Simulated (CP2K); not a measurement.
# AM1 run of BPH4F− (SMILES F[BH2-]P)

What is the vertical singlet–triplet gap of BPH4F− at AM1? 

The results are computed with CP2K 2026.2.

1 further run of the same task is left out (it didn't finish).

## 1. The system as given

BPH4F−: 7 atoms, total charge -1, spin state singlet. As SMILES, `F[BH2-]P`. The shape is that of a GFN2-xTB optimisation. This is one conformer, not always the lowest.

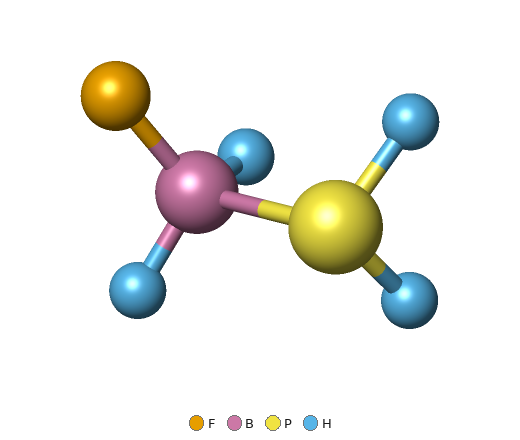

The structure, seen from a chosen angle (fluorine amber, boron pink, phosphorus yellow, hydrogen blue).

## 2. Energy and forces at AM1

Input file molecule.xyz:

```xyz
7

F     -1.738560    -0.717540     0.312240
B     -0.596340    -0.303470    -0.416790
P      0.980010    -0.156390     0.845530
H     -0.305490    -1.148250    -1.237630
H     -0.797480     0.785350    -0.907670
H      0.647050     1.042340     1.450960
H      1.810810     0.497950    -0.046640
```

Input file gas.inp:

```
&global
    project gas
    run_type ENERGY_FORCE
    print_level MEDIUM
&end global
&force_eval
    method Quickstep
    &dft
        charge -1
        &qs
            method AM1
            eps_default 1.0E-10
            &se
                &coulomb
                    cutoff [angstrom] 50
                    rc_range [angstrom] 0
                &end coulomb
                &exchange
                    cutoff [angstrom] 50
                    rc_range [angstrom] 0
                &end exchange
            &end se
        &end qs
        &poisson
            periodic NONE
            poisson_solver ANALYTIC
        &end poisson
        # SCF settings
        &scf
            scf_guess ATOMIC
            eps_scf 1.0E-06
            max_scf 100
            added_mos 4
            &diagonalization
                algorithm STANDARD
            &end diagonalization
            &mixing
                method DIRECT_P_MIXING
                alpha 0.4
            &end mixing
        &end scf
        &print
            &moments
                periodic F
                reference COM
                max_moment 1
            &end moments
            &mo ON
                energies T
                occupation_numbers T
                ndigits 6
                &each
                    qs_scf 0
                &end each
                add_last NUMERIC
            &end mo
            &hirshfeld OFF
            &end hirshfeld
        &end print
    &end dft
    # structure
    &subsys
        &cell
            abc 13.5 12.2 12.7
            periodic NONE
        &end cell
        &topology
            coord_file_name molecule.xyz
            coord_file_format XYZ
            &center_coordinates
            &end center_coordinates
        &end topology
    &end subsys
    # extra output
    &print
        &forces ON
        &end forces
    &end print
&end force_eval
```

On the command line:

```console
$ OMP_NUM_THREADS=1 cp2k.psmp gas.inp > gas.out
```

The program printed:

```text
CP2K| version string:                                       CP2K version 2026.2
[...]
 GLOBAL| Method name                                                        CP2K
[...]
 GLOBAL| Run type                                                   ENERGY_FORCE
[...]
                             - Atoms:                                          7
[...]
                             - Spherical basis functions:                     16
[...]
 Number of electrons:                                                         20
[...]
     1 P_Mix/Diag. 0.40E+00    0.0     0.84166655       -23.6689362208 -2.37E+01
[...]
    18 DIIS/Diag.  0.83E-07    0.0     0.00000030       -27.1799021115 -1.23E-12
  *** SCF run converged in    18 steps ***
  Core-core repulsion energy [eV]:                            824.31613401201093
  Core Hamiltonian energy [eV]:                             -1211.99541652115363
  Two-electron integral energy [eV]:                         -703.84693405949872
  Electronic energy [eV]:                                   -1563.91888355090305
  Total energy [eV]:                                         -739.60274953889200
  Atomic reference energy [eV]:                               735.04849846126137
  Heat of formation [kcal/mol]:                              -105.02353313517220
[...]
 SE_DIPOLE| Moment [Debye]          0.19382231      -1.81536523      -0.01026220
 SE_DIPOLE| Derivative [a.u.]       0.00000000       0.00000000       0.00000000
 ENERGY| Total FORCE_EVAL ( QS ) energy [hartree]            -27.179902111472153
 FORCES| Atomic forces [hartree/bohr]
 FORCES|   Atom     x               y               z               |f|
 FORCES|      1  9.61734191E-02  3.27751799E-02 -4.23410303E-02   1.10074074E-01
 FORCES|      2 -7.17275240E-02 -3.34208329E-02  5.42601094E-02   9.59476381E-02
 FORCES|      3 -3.63780214E-02  1.06513074E-02 -2.88737326E-02   4.76497978E-02
 FORCES|      4  8.54776588E-03  2.79386441E-03  7.97031644E-03   1.20164855E-02
 FORCES|      5  9.17592981E-03  2.70125594E-03  7.58741818E-03   1.22091517E-02
 FORCES|      6 -1.53041058E-03 -8.43129870E-03 -1.06038982E-03   8.63442997E-03
 FORCES|      7 -4.26115873E-03 -7.06947593E-03  2.45730879E-03   8.61239398E-03
 FORCES| Sum     1.66533454E-16  1.11022302E-16 -7.21644966E-16
 FORCES| Total atomic force                                       7.48886373E-16
[...]
```

Run time: 0.4 s. Hardware: 1 thread of Arm Neoverse N1, shared host; peak memory 0.14 GiB.

## 3. The triplet

molecule.xyz is that of step 2.

Input file job.inp:

```
&GLOBAL
  PROJECT_NAME job
  RUN_TYPE ENERGY_FORCE
  PRINT_LEVEL MEDIUM
&END GLOBAL

&FORCE_EVAL
  METHOD QS
  &DFT
    CHARGE -1
    MULTIPLICITY 3
    SPIN_POLARIZED T
    &QS
      METHOD AM1
      EPS_DEFAULT 1.0E-10
      &SE
        &COULOMB
          CUTOFF [angstrom] 50
          RC_RANGE [angstrom] 0
        &END COULOMB
        &EXCHANGE
          CUTOFF [angstrom] 50
          RC_RANGE [angstrom] 0
        &END EXCHANGE
      &END SE
    &END QS
    &POISSON
      PERIODIC NONE
      POISSON_SOLVER ANALYTIC
    &END POISSON
    &SCF
      SCF_GUESS ATOMIC
      EPS_SCF 1.0E-06
      MAX_SCF 80
      &DIAGONALIZATION
        ALGORITHM STANDARD
      &END DIAGONALIZATION
      &MIXING
        METHOD DIRECT_P_MIXING
        ALPHA 0.4
      &END MIXING
    &END SCF
    &PRINT
      &MOMENTS
        PERIODIC F
        REFERENCE COM
        MAX_MOMENT 1
      &END MOMENTS
      &MO ON
        ENERGIES T
        OCCUPATION_NUMBERS T
        NDIGITS 6
        &EACH
          QS_SCF 0
        &END EACH
        ADD_LAST NUMERIC
      &END MO
      &HIRSHFELD OFF
      &END HIRSHFELD
    &END PRINT
  &END DFT
  &SUBSYS
    &CELL
      ABC 13.5 12.2 12.7
      PERIODIC NONE
    &END CELL
    &TOPOLOGY
      COORD_FILE_NAME molecule.xyz
      COORD_FILE_FORMAT XYZ
      &CENTER_COORDINATES
      &END CENTER_COORDINATES
    &END TOPOLOGY
  &END SUBSYS
  &PRINT
    &FORCES ON
    &END FORCES
  &END PRINT
&END FORCE_EVAL
```

On the command line:

```console
$ OMP_NUM_THREADS=1 cp2k.psmp -i job.inp > job.out 2>&1
```

The program printed:

```text
CP2K| version string:                                       CP2K version 2026.2
[...]
 GLOBAL| Method name                                                        CP2K
[...]
 GLOBAL| Run type                                                   ENERGY_FORCE
[...]
                             - Atoms:                                          7
[...]
                             - Spherical basis functions:                     16
[...]
 Number of electrons:                                                         11
[...]
     1 P_Mix/Diag. 0.40E+00    0.0     0.41562881       -23.6689362208 -2.37E+01
[...]
    58 DIIS/Diag.  0.83E-06    0.0     0.00000070       -27.0341742126 -9.14E-12
  *** SCF run converged in    58 steps ***
  Core-core repulsion energy [eV]:                            824.31613401201093
  Core Hamiltonian energy [eV]:                             -1201.13557071337573
  Two-electron integral energy [eV]:                         -717.63571008615020
  Electronic energy [eV]:                                   -1559.95342575645100
  Total energy [eV]:                                         -735.63729174443995
  Atomic reference energy [eV]:                               735.04849846126137
  Heat of formation [kcal/mol]:                               -13.57789674561424
[...]
 SE_DIPOLE| Moment [Debye]          1.50146324       0.54250374       0.01947354
 SE_DIPOLE| Derivative [a.u.]       0.00000000       0.00000000       0.00000000
 ENERGY| Total FORCE_EVAL ( QS ) energy [hartree]            -27.034174212617764
 FORCES| Atomic forces [hartree/bohr]
 FORCES|   Atom     x               y               z               |f|
 FORCES|      1  1.05385113E-01  3.57231180E-02 -4.80955740E-02   1.21224369E-01
 FORCES|      2 -9.89292124E-02 -5.07150834E-02  4.81023658E-02   1.21131525E-01
 FORCES|      3 -4.89524072E-02  2.39272082E-03 -3.50121054E-02   6.02321410E-02
 FORCES|      4  9.98837207E-03  7.21091476E-04  9.86460233E-03   1.40569530E-02
 FORCES|      5  1.56365980E-02  4.74692397E-03  1.53917298E-02   2.24486487E-02
 FORCES|      6 -7.12778258E-03  1.03088176E-02  2.42780016E-02   2.73221223E-02
 FORCES|      7  2.39993187E-02 -3.17758848E-03 -1.45290202E-02   2.82339652E-02
 FORCES| Sum     7.84095011E-16 -2.77555756E-17  1.94289029E-16
 FORCES| Total atomic force                                       8.08284347E-16
[...]
```

Wall time 0.52 s (1 thread of Arm Neoverse N1, shared host); peak memory 0.14 GiB.

## 4. What came out

Level: AM1.

| quantity | value |
| --- | --- |
| singlet: total energy | -27.17990 Eh |
| singlet: HOMO energy | -3.84 eV |
| singlet: LUMO energy | 7.04 eV |
| singlet: HOMO–LUMO gap | 10.88 eV |
| singlet: heat of formation at this unrelaxed shape | -105.0 kcal/mol |
| singlet: largest force on an atom | 5.660 eV/Å |
| triplet: total energy | -27.03417 Eh |
| triplet: HOMO energy (highest over α and β) | -0.04 eV |
| triplet: heat of formation at this unrelaxed shape | -13.6 kcal/mol |
| triplet: largest force on an atom | 6.234 eV/Å |
| vertical energy of the triplet above the singlet | 3.965 eV |

At this shape the triplet lies 3.97 eV (91 kcal/mol) above the singlet. For an anion a state so high probably lies above electron detachment. The largest force (singlet) is 5.66 eV/Å: the shape isn't a stationary point for this species at this level.
